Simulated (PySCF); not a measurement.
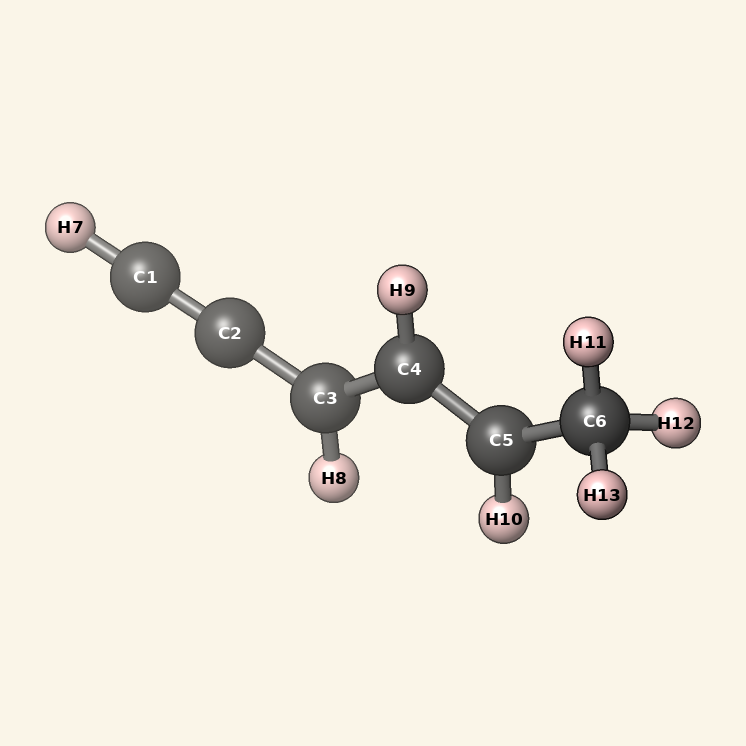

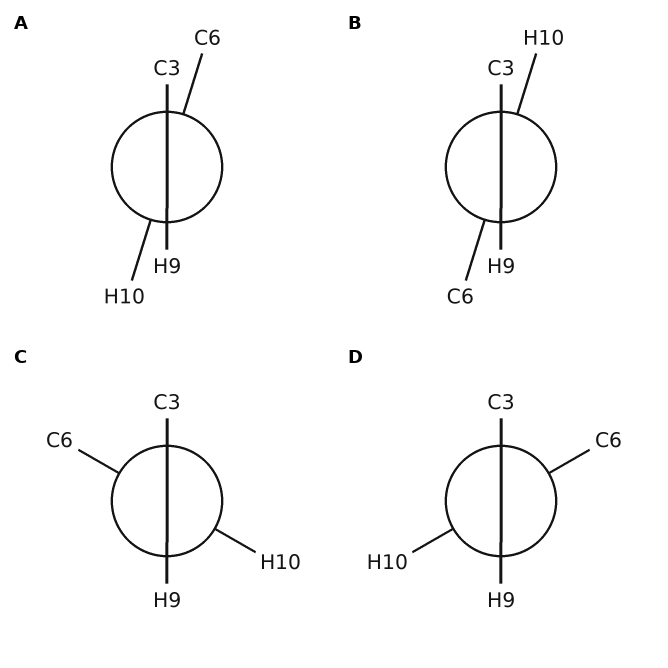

Distant atoms are faded towards the background colour. Bonds that would overlap in a projection are set slightly apart. State: charge +1, singlet. The geometry was computed by an optimisation with PBE0-D3(BJ)/def2-SVP. No frequency run is at hand to confirm it as a minimum.

> Which Newman projection shows the view along C4–C5, with C4 in front?

B. The torsion angle C3–C4–C5–C6 is 180°, antiperiplanar (anti).

Time and hardware: the PBE0-D3(BJ)/def2-SVP geometry optimisation behind this (13 atoms in its input) took 26 s on one thread (processor not recorded).
